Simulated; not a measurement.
**Geometry relaxation, with input and output: Ga₃₂As₃₁Cl (charge −1) (part 1 of 3)**

The run: geometry relaxation of Ga₃₂As₃₁Cl (defect cell, 64 atoms in the cell, total charge −1). Method and program: DFT, PBEsol, PAW, plane waves.

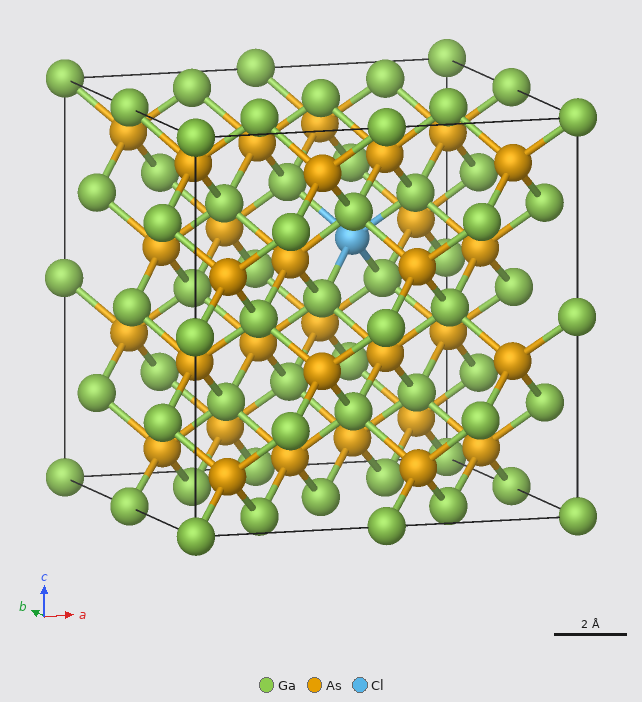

*The structure as given in the input (ball-and-stick view of the cell of the calculation, seen slightly off an axis).*

**The input**
```yaml
crystal:
  lattice:
    - [11.320000, 0.000000, 0.000000]
    - [0.000000, 11.320000, 0.000000]
    - [0.000000, 0.000000, 11.320000]
  atoms:
    - { symbol: Ga, position: [0.000456, 0.998308, 0.000574] }
    - { symbol: Ga, position: [0.998488, 0.999152, 0.500329] }
    - { symbol: Ga, position: [0.998709, 0.500602, 0.001683] }
    - { symbol: Ga, position: [0.004837, 0.499804, 0.500765] }
    - { symbol: Ga, position: [0.500051, 0.998633, 0.001475] }
    - { symbol: Ga, position: [0.498358, 0.998358, 0.498181] }
    - { symbol: Ga, position: [0.500363, 0.502561, 0.999464] }
    - { symbol: Ga, position: [0.502309, 0.498494, 0.497963], spin: 0.2 }
    - { symbol: Ga, position: [0.252320, 0.247834, 0.000772] }
    - { symbol: Ga, position: [0.250647, 0.248938, 0.496599] }
    - { symbol: Ga, position: [0.249085, 0.753443, 0.000589] }
    - { symbol: Ga, position: [0.249472, 0.750964, 0.498936] }
    - { symbol: Ga, position: [0.746444, 0.246692, 0.002212] }
    - { symbol: Ga, position: [0.750637, 0.247070, 0.499896] }
    - { symbol: Ga, position: [0.752378, 0.745930, 0.999185] }
    - { symbol: Ga, position: [0.746757, 0.749579, 0.499213], spin: 0.2 }
    - { symbol: Ga, position: [0.249226, 0.000880, 0.251880] }
    - { symbol: Ga, position: [0.250221, 0.000162, 0.751257] }
    - { symbol: Ga, position: [0.251757, 0.500944, 0.251032] }
    - { symbol: Ga, position: [0.246906, 0.500764, 0.748801] }
    - { symbol: Ga, position: [0.747025, 0.002273, 0.252983] }
    - { symbol: Ga, position: [0.750163, 0.000989, 0.750792] }
    - { symbol: Ga, position: [0.750407, 0.499355, 0.249173] }
    - { symbol: Ga, position: [0.747564, 0.501529, 0.749894], spin: 0.2 }
    - { symbol: Ga, position: [0.001174, 0.252585, 0.248079] }
    - { symbol: Ga, position: [0.998915, 0.248157, 0.749656] }
    - { symbol: Ga, position: [0.997929, 0.748090, 0.249321] }
    - { symbol: Ga, position: [0.999153, 0.750934, 0.751198] }
    - { symbol: Ga, position: [0.499060, 0.249803, 0.251816] }
    - { symbol: Ga, position: [0.500518, 0.251920, 0.751879] }
    - { symbol: Ga, position: [0.501647, 0.747642, 0.252214] }
    - { symbol: Ga, position: [0.497463, 0.748346, 0.752548], spin: 0.2 }
    - { symbol: As, position: [0.125689, 0.123111, 0.125665] }
    - { symbol: As, position: [0.127560, 0.123569, 0.626245] }
    - { symbol: As, position: [0.126703, 0.623004, 0.122397] }
    - { symbol: As, position: [0.124241, 0.623499, 0.627241] }
    - { symbol: As, position: [0.625854, 0.124368, 0.121806] }
    - { symbol: As, position: [0.624638, 0.129090, 0.625620] }
    - { symbol: As, position: [0.624691, 0.624163, 0.123426] }
    - { symbol: As, position: [0.375780, 0.374658, 0.124015] }
    - { symbol: As, position: [0.376016, 0.372640, 0.620036] }
    - { symbol: As, position: [0.377635, 0.874584, 0.127018] }
    - { symbol: As, position: [0.375218, 0.873204, 0.626092] }
    - { symbol: As, position: [0.876597, 0.375637, 0.123269] }
    - { symbol: As, position: [0.874379, 0.376159, 0.623689] }
    - { symbol: As, position: [0.878076, 0.875632, 0.123094] }
    - { symbol: As, position: [0.876736, 0.874081, 0.621837] }
    - { symbol: As, position: [0.374862, 0.126499, 0.376847] }
    - { symbol: As, position: [0.376148, 0.127177, 0.873039] }
    - { symbol: As, position: [0.377310, 0.621381, 0.374793] }
    - { symbol: As, position: [0.375186, 0.623829, 0.875919] }
    - { symbol: As, position: [0.873265, 0.126020, 0.377132] }
    - { symbol: As, position: [0.873550, 0.123346, 0.874708] }
    - { symbol: As, position: [0.876532, 0.626356, 0.377367] }
    - { symbol: As, position: [0.874818, 0.624436, 0.875831] }
    - { symbol: As, position: [0.127215, 0.377674, 0.375629] }
    - { symbol: As, position: [0.122727, 0.374507, 0.874316] }
    - { symbol: As, position: [0.125116, 0.872292, 0.375422] }
    - { symbol: As, position: [0.123628, 0.873868, 0.879115] }
    - { symbol: As, position: [0.625116, 0.373949, 0.372767] }
    - { symbol: As, position: [0.623209, 0.372410, 0.871953] }
    - { symbol: As, position: [0.625915, 0.874625, 0.374869] }
    - { symbol: As, position: [0.626374, 0.877390, 0.873681] }
    - { symbol: Cl, position: [0.624305, 0.624441, 0.625642], spin: 0.2 }
  symmetry: { detect: false }
kpoints:
  mp_grid: { grid: [1, 1, 1], shift: [0.25, 0.25, 0.25] }
hamiltonian:
  xc: pbesol
total_charge: -1
magnetization:
  spin_polarized: true
scf:
  occupations: { method: fermi_dirac, width: 0.01 }
relax:
  f_tol: 0.03
  max_steps: 80
  escape_saddle: false
  adjacent_minimum: "off"
output:
  forces: true
  eigenvalues: true
  populations: true
  charged_corrections: { epsilon: 12.9 }
```

Hardware: 1 × NVIDIA H100 80GB HBM3, 4 threads of AMD EPYC, 65 GiB of memory available, shared host.

Launched with:
```bash
dft run in.yaml --threads 4 --pin off --max-ram 61750MiB --runs-dir r --events-out ev --progress --plain --backend cuda --devices 0, --max-vram 37GiB
```

**Output**
```
Pseudopotentials: kind: paw
Functional definition: PBEsol
  exchange = pbesol_x
  correlation = pbesol_c
Crystal: 64 atoms, lattice volume = 1450.572 Å³
Basis set: ecut = 420 eV, 28353 PW (Γ), exchange–correlation on 160×160×160 points (8 copies of the dense FFT grid, shifted against one another)
Bands: 534, of which v1, the nominal top of the filled ones, is band 445 counted from 1 (444 counted from 0)
Symmetry: 1 space group operations
k-points: 1
Non-local potential: Ga, projectors of the file, l = 0: 2, l = 1: 2, l = 2: 3, l = 3: 1
Non-local potential: As, projectors of the file, l = 0: 2, l = 1: 2, l = 2: 3, l = 3: 1
Non-local potential: Cl, projectors of the file, l = 0: 2, l = 1: 2, l = 2: 2
PAW form: soft (Blöchl's): semilocal exchange-correlation on the pseudo side does not see the compensation charge
PAW frozen core: Ga, regenerated for the run's functional, and the local potential with it (the file was generated under x = pbe(κ = 0.804, μ = 0.2195149727645171), c = pbe(β = 0.06672455060314922))
PAW frozen core: As, regenerated for the run's functional, and the local potential with it (the file was generated under x = pbe(κ = 0.804, μ = 0.2195149727645171), c = pbe(β = 0.06672455060314922))
PAW frozen core: Cl, regenerated for the run's functional, and the local potential with it (the file was generated under x = pbe(κ = 0.804, μ = 0.2195149727645171), c = pbe(β = 0.06672455060314922))
PAW one-centre angular grid: Ga, 590 points (default); XC on 64 Gauss nodes
PAW one-centre angular grid: As, 590 points (default); XC on 64 Gauss nodes
PAW one-centre angular grid: Cl, 110 points (default); XC on 64 Gauss nodes
Initial density: superposition of atomic densities (chi_scale 0.1, normalization cell, long waves kept (reshape's long-wave potential 0.46 eV rms))
Starting moments: Σ|m| = 1 μB on 5 of 64 sites
Initial wavefunctions: pseudopotential atomic-orbital guess
Functional: x = pbesol(κ = 0.804, μ = 0.12345679012345678), c = pbesol(β = 0.046)
SCF iter   1: F=—  HF=-270071.221707 eV  |F-HF|=—  |Δ(HF+E_count)|=         —  Δρ=2.22e-2 (↑2.22e-2 ↓2.13e-2)  dr2=7.77e1  dr2_m=3.27e-1  M=0.161 μB ∫|m|=0.207 μB  β_m=0.30  ethr=3.10e-3  ⟨swp⟩=6.0  Hψ=4130  notcnv=0
preconditioner: auto → Kerker (q_TF=auto, 2.515 Å⁻¹)  [metal: Δε(μ)=0.007 eV  Ē_g=13.884 eV  σ=0.010 eV  W_gap=0.16  n_scr=388 (ndim 8)  ℏωp=23.5 eV  f_vac=0.001  D(μ)=48.70/eV (n_scr^D=364)]
spin=Collinear: Kerker preconditioning applied to the charge; magnetization (m = ρ↑ − ρ↓) channel mixes plain (no charge-response kernel on spin).
SCF iter   2: F=—  HF=-270065.209625 eV  |F-HF|=—  |Δ(HF+E_count)|=    6.01e0  Δρ=1.62e-2 (↑1.62e-2 ↓1.59e-2)  dr2=4.81e1  dr2_m=1.65e-1  M=0.161 μB ∫|m|=0.193 μB  β_m=0.30  ethr=3.10e-3  ⟨swp⟩=2.0  Hψ=1554  notcnv=0  defer=150
SCF iter   3: F=—  HF=-270057.857511 eV  |F-HF|=—  |Δ(HF+E_count)|=    7.35e0  Δρ=6.40e-3 (↑6.28e-3 ↓6.40e-3)  dr2=1.07e1  dr2_m=8.27e-2  M=0.202 μB ∫|m|=0.223 μB  β_m=0.30  ethr=3.10e-3  ⟨swp⟩=3.0  Hψ=2766  notcnv=0  defer=160
SCF iter   4: F=—  HF=-270056.398077 eV  |F-HF|=—  |Δ(HF+E_count)|=    1.46e0  Δρ=5.90e-3 (↑5.90e-3 ↓5.42e-3)  dr2=3.25e0  dr2_m=4.12e-2  M=0.199 μB ∫|m|=0.219 μB  β_m=0.30  ethr=1.21e-3  ⟨swp⟩=4.0  Hψ=2470  notcnv=0  defer=164
SCF iter   5: F=—  HF=-270055.933651 eV  |F-HF|=—  |Δ(HF+E_count)|=   4.64e-1  Δρ=3.02e-3 (↑3.02e-3 ↓2.29e-3)  dr2=1.08e0  dr2_m=2.05e-2  M=0.213 μB ∫|m|=0.233 μB  β_m=0.30  ethr=3.65e-4  ⟨swp⟩=3.0  Hψ=1511  notcnv=0  defer=164
SCF iter   6: F=—  HF=-270055.796910 eV  |F-HF|=—  |Δ(HF+E_count)|=   1.37e-1  Δρ=2.14e-3 (↑2.11e-3 ↓2.14e-3)  dr2=4.20e-1  dr2_m=1.03e-2  M=0.231 μB ∫|m|=0.254 μB  β_m=0.30  ethr=1.22e-4  ⟨swp⟩=4.0  Hψ=1526  notcnv=0  defer=164
SCF iter   7: F=—  HF=-270055.761290 eV  |F-HF|=—  |Δ(HF+E_count)|=   3.56e-2  Δρ=1.23e-3 (↑8.02e-4 ↓1.23e-3)  dr2=8.76e-2  dr2_m=5.23e-3  M=0.256 μB ∫|m|=0.281 μB  β_m=0.30  ethr=4.72e-5  ⟨swp⟩=4.0  Hψ=1781  notcnv=0  defer=164
SCF iter   8: F=—  HF=-270055.735681 eV  |F-HF|=—  |Δ(HF+E_count)|=   2.56e-2  Δρ=7.82e-4 (↑6.37e-4 ↓7.82e-4)  dr2=4.15e-2  dr2_m=2.70e-3  M=0.286 μB ∫|m|=0.313 μB  β_m=0.30  ethr=9.85e-6  ⟨swp⟩=3.5  Hψ=1676  notcnv=0  defer=164
SCF iter   9: F=—  HF=-270055.738181 eV  |F-HF|=—  |Δ(HF+E_count)|=   2.50e-3  Δρ=4.35e-4 (↑4.35e-4 ↓3.46e-4)  dr2=7.35e-3  dr2_m=1.39e-3  M=0.315 μB ∫|m|=0.345 μB  β_m=1.00  ethr=4.66e-6  ⟨swp⟩=3.0  Hψ=1805  notcnv=0  defer=164
SCF iter  10: F=—  HF=-270055.737307 eV  |F-HF|=—  |Δ(HF+E_count)|=   8.74e-4  Δρ=2.44e-4 (↑1.95e-4 ↓2.44e-4)  dr2=3.69e-3  dr2_m=1.12e-4  M=0.420 μB ∫|m|=0.460 μB  β_m=0.30  ethr=8.27e-7  ⟨swp⟩=2.0  Hψ=1181  notcnv=0  defer=164
SCF iter  11: F=—  HF=-270055.738644 eV  |F-HF|=—  |Δ(HF+E_count)|=   1.34e-3  Δρ=1.39e-4 (↑1.19e-4 ↓1.39e-4)  dr2=6.48e-4  dr2_m=1.33e-4  M=0.460 μB ∫|m|=0.504 μB  β_m=1.00  ethr=4.15e-7  ⟨swp⟩=2.0  Hψ=1808  notcnv=0  defer=164
SCF iter  12: F=—  HF=-270055.738990 eV  |F-HF|=—  |Δ(HF+E_count)|=   3.46e-4  Δρ=1.43e-4 (↑1.43e-4 ↓1.24e-4)  dr2=3.27e-4  dr2_m=1.85e-4  M=0.590 μB ∫|m|=0.649 μB  β_m=1.00  ethr=7.29e-8  ⟨swp⟩=2.0  Hψ=1877  notcnv=0  defer=164
SCF iter  13: F=—  HF=-270055.739623 eV  |F-HF|=—  |Δ(HF+E_count)|=   6.33e-4  Δρ=1.27e-4 (↑1.27e-4 ↓1.05e-4)  dr2=2.39e-4  dr2_m=1.59e-4  M=0.708 μB ∫|m|=0.784 μB  β_m=1.00  ethr=3.68e-8  ⟨swp⟩=3.0  Hψ=1880  notcnv=0  defer=164
SCF iter  14: F=—  HF=-270055.740058 eV  |F-HF|=—  |Δ(HF+E_count)|=   4.35e-4  Δρ=8.87e-5 (↑8.87e-5 ↓7.61e-5)  dr2=1.10e-4  dr2_m=8.02e-5  M=0.790 μB ∫|m|=0.879 μB  β_m=1.00  ethr=2.68e-8  ⟨swp⟩=3.0  Hψ=2233  notcnv=0  defer=164
SCF iter  15: F=—  HF=-270055.740280 eV  |F-HF|=—  |Δ(HF+E_count)|=   2.22e-4  Δρ=5.01e-5 (↑5.01e-5 ↓4.54e-5)  dr2=3.11e-5  dr2_m=2.74e-5  M=0.835 μB ∫|m|=0.935 μB  β_m=0.30  ethr=1.24e-8  ⟨swp⟩=3.0  Hψ=1582  notcnv=0  defer=164
Mixer restart at iter 15: flushing history
spin-set hold released at iteration 15 (site moments' squared step at or under half its running peak, from the soft ceiling on): the magnetisation degrees of freedom join the quasi-Newton model from the next iteration; the mixer history was flushed
SCF iter  16: F=—  HF=-270055.740317 eV  |F-HF|=—  |Δ(HF+E_count)|=   3.69e-5  Δρ=4.22e-5 (↑4.22e-5 ↓3.75e-5)  dr2=2.71e-5  dr2_m=1.91e-5  M=0.840 μB ∫|m|=0.943 μB  β_m=0.65  ethr=2.53e-9  ⟨swp⟩=11.0  Hψ=5333  notcnv=0
preconditioner: auto → Resta (q_TF=auto, 2.515 Å⁻¹)  ε∞=3.7  [insulator: Δε(μ)=0.049 eV  Ē_g=14.362 eV  σ=0.010 eV  W_gap=0.84  n_scr=388 (ndim 8)  ℏωp=23.5 eV  f_vac=0.065  D(μ)=14.68/eV (n_scr^D=56)  ε∞_Penn≈3.7]
spin=Collinear: Resta preconditioning applied to the charge; magnetization (m = ρ↑ − ρ↓) channel mixes plain (no charge-response kernel on spin).
SCF iter  17: F=—  HF=-270055.740383 eV  |F-HF|=—  |Δ(HF+E_count)|=   6.64e-5  Δρ=1.40e-5 (↑1.21e-5 ↓1.40e-5)  dr2=4.81e-6  dr2_m=1.80e-6  M=0.860 μB ∫|m|=0.968 μB  β_m=0.64  ethr=2.53e-9  ⟨swp⟩=4.0  Hψ=4117  notcnv=0
SCF iter  18: F=—  HF=-270055.740387 eV  |F-HF|=—  |Δ(HF+E_count)|=   3.21e-6  Δρ=9.37e-6 (↑9.37e-6 ↓8.77e-6)  dr2=1.64e-6  dr2_m=1.01e-6  M=0.863 μB ∫|m|=0.973 μB  β_m=0.81  ethr=5.41e-10  ⟨swp⟩=3.5  Hψ=2848  notcnv=0
SCF iter  19: F=—  HF=-270055.740390 eV  |F-HF|=—  |Δ(HF+E_count)|=   3.23e-6  Δρ=4.83e-6 (↑4.83e-6 ↓4.02e-6)  dr2=6.76e-7  dr2_m=2.22e-7  M=0.867 μB ∫|m|=0.979 μB  β_m=0.75  ethr=1.85e-10  ⟨swp⟩=3.5  Hψ=2835  notcnv=0
SCF iter  20: F=-270055.740390 eV  HF=-270055.740390 eV  |F-HF|=1.57e-9  |Δ(HF+E_count)|=   6.50e-7  Δρ=1.56e-6 (↑1.56e-6 ↓1.46e-6)  dr2=5.33e-8  dr2_m=2.67e-8  M=0.870 μB ∫|m|=0.982 μB  ethr=7.60e-11  ⟨swp⟩=3.5  Hψ=2234  notcnv=0
relax step   1: F+E_penalty+E_count = -270055.74039046 eV  Δ(F+E_penalty+E_count) = +0.000e0 eV  max|allowed force component| = 1.044e0 eV/Å  Δτ_max = 0.0000 Å  (20 SCF iters, dr2 threshold 2.25e-5 eV, accepted)
Initial density: handed on by an earlier stage of this run
Starting moments: Σ|m| = 1 μB on 5 of 64 sites; this step starts from the density that it was given
Initial wavefunctions: those handed on with the density
preconditioner: auto → Resta (q_TF=auto, 2.515 Å⁻¹)  ε∞=3.7  [insulator: Δε(μ)=0.047 eV  Ē_g=14.367 eV  σ=0.010 eV  W_gap=0.83  n_scr=388 (ndim 8)  ℏωp=23.5 eV  f_vac=0.065  D(μ)=15.76/eV (n_scr^D=80)  ε∞_Penn≈3.7]
spin=Collinear: Resta preconditioning applied to the charge; magnetization (m = ρ↑ − ρ↓) channel mixes plain (no charge-response kernel on spin).
```
